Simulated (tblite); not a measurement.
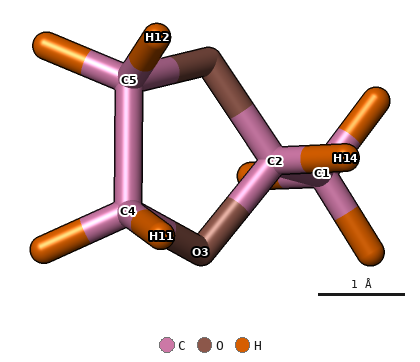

Fig. 1: The input geometry (stick view, seen at a tilt; atoms are numbered from 1 in the order of the input).

## Frequency calculation of C$_{4}$H$_{8}$O$_{2}$

System: C$_{4}$H$_{8}$O$_{2}$.
Method: GFN2-xTB harmonic vibrations, gas phase (tblite 0.8.0).

**The input**
```
{"job": {"kind": "ir", "xc": "GFN2-xTB", "basis": "xTB"}, "charge": 0, "multiplicity": 1}
C      2.073116     0.225950    -0.400391
C      0.719803     0.269331     0.282003
O      0.173872    -1.020213     0.398536
C     -1.221230    -0.850313     0.503182
C     -1.486901     0.523315    -0.156379
O     -0.202563     1.008739    -0.482479
H      1.960429    -0.218861    -1.384440
H      2.455646     1.236417    -0.500931
H      2.757182    -0.372523     0.192515
H     -1.704168    -1.679953    -0.014516
H     -1.529909    -0.845711     1.557005
H     -1.991930     1.206539     0.538061
H     -2.065911     0.450343    -1.079195
H      0.806507     0.726318     1.293048
```

The first line tells a small driver script what to run in tblite; the rest is the geometry in Å.

Run on 1 CPU thread, shared host.

Launch command:
```bash
OMP_NUM_THREADS=1 python <driver script> task.json out
```

**The program's output**
```
mode    cm-1     km/mol
  1      47.9      2.98
  2     148.8     11.07
  3     154.7      0.84
  4     303.9      7.18
  5     492.6      4.68
  6     673.6      5.66
  7     720.2      0.93
  8     848.1      0.87
  9     886.9      9.67
 10     892.2     52.81
 11     978.5     15.72
 12    1062.8     91.39
 13    1070.4      6.14
 14    1087.0     49.77
 15    1105.6     64.56
 16    1130.1     41.44
 17    1145.9     57.01
 18    1183.0     13.17
 19    1189.8     19.28
 20    1284.6      9.33
 21    1287.8      0.92
 22    1299.5     23.69
 23    1338.8     33.38
 24    1386.5     30.91
 25    1459.4      3.94
 26    1468.3      4.37
 27    1469.8      0.01
 28    1489.2      0.94
 29    2724.0    129.07
 30    2884.2     18.09
 31    2898.7     92.50
 32    2970.4     21.16
 33    2986.6     30.57
 34    3056.6      6.12
 35    3061.2     17.24
 36    3064.1     17.03
ZPE 306.553  H(298)-E 325.584  G(298)-E 228.007 kJ/mol  S 327.27 J/(mol K)
```

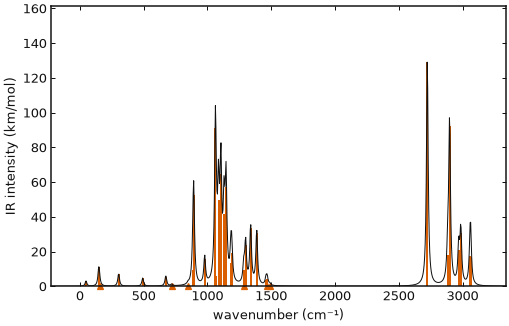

Fig. 2: Harmonic infrared spectrum, unscaled: sticks (degenerate modes added up, dark ones marked on the axis) with a Lorentzian envelope of 16 cm⁻¹ full width, scaled to the tallest stick. 36 modes from 48 to 3064 cm⁻¹, none imaginary. The strongest line is at 2724 cm⁻¹ (129 km/mol).

**Results in brief**

- outcome: converged
- total energy: −565.3417 eV
- zero-point energy: 73.2680 kcal/mol
- peak memory: 0.44 GiB

Timing: the GFN2-xTB harmonic vibrations run behind this (14 atoms in its input) took 0.22 s (wall time) on one thread of Intel Xeon 6975P-C. The machine was shared, so the time is rough.
